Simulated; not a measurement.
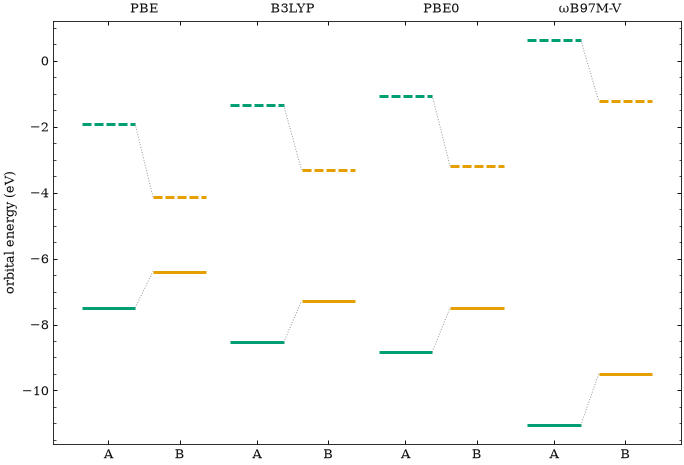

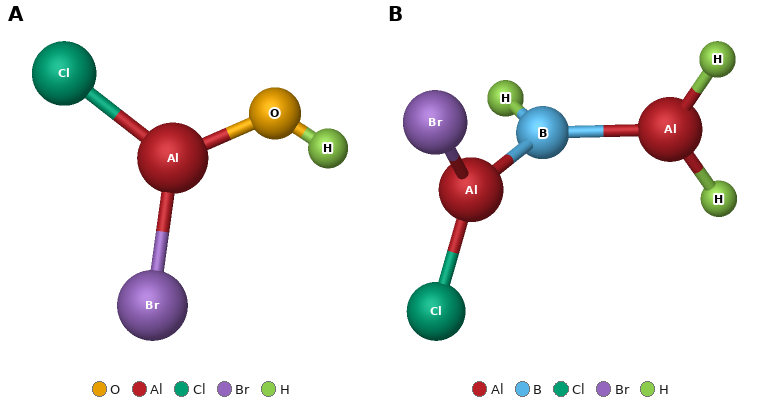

One change: A, AlHOBrCl (SMILES [OH][Al]([Cl])[Br]), becomes B, Al₂BH₃BrCl (SMILES [AlH2][BH][Al]([Cl])[Br]). OH on Al is replaced by AlBH₃ (bound through B). HOMO (solid) and LUMO (dashed) computed in def2-TZVPP at PBE0-D4/def2-TZVP geometries, both minima by their frequencies, gas phase. Empty levels above zero depend strongly on the basis.

Q: What does the change do to HOMO and LUMO?

A: PBE: the HOMO rises by 1.10 eV, the LUMO falls by 2.22 eV, and the separation goes from 5.58 to 2.26 eV. B3LYP: the HOMO rises by 1.26 eV, the LUMO falls by 1.96 eV, and the separation goes from 7.19 to 3.97 eV. PBE0: the HOMO rises by 1.34 eV, the LUMO falls by 2.13 eV, and the separation goes from 7.77 to 4.30 eV. ωB97M-V: the HOMO rises by 1.54 eV, the LUMO falls by 1.83 eV, and the separation goes from 11.67 to 8.30 eV.

Q: Do the functionals agree on the effect?

A: They agree on the direction for both levels; the HOMO shift lies between 1.10 and 1.54 eV and the LUMO shift between −2.22 and −1.83 eV, while the separations themselves differ by up to 6.1 eV between functionals.

Known limits of this run: one conformer of each flexible molecule.
